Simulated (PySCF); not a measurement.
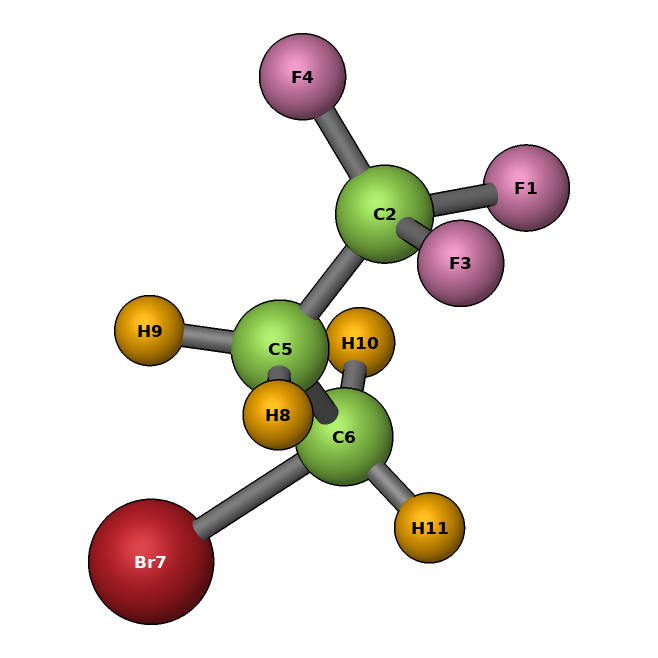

The questions are on isotropic NMR shieldings of the H atoms. Geometry: a frame of a GFN2-xTB molecular-dynamics simulation, not a minimum. Method: GIAO PBE0/pcSseg-1 NMR shielding, non-relativistic, gas phase (PySCF 2.14.0).

Q: Which H atom is the most shielded (lowest chemical shift)?

A: H8 (30.02 ppm).

Q: Which H atom is the least shielded (highest chemical shift)?

A: H11 (26.23 ppm).

Q: How wide is the range of H shifts?

A: 3.79 ppm.

List the isotropic NMR shieldings of the H atoms.

```
atom  σ (ppm)
  H8    30.02
  H9    28.17
 H10    27.36
 H11    26.23
```

Run time: the PBE0/pcSseg-1 NMR shielding run behind this (11 atoms in its input) needed 48 s on one thread (processor not recorded).
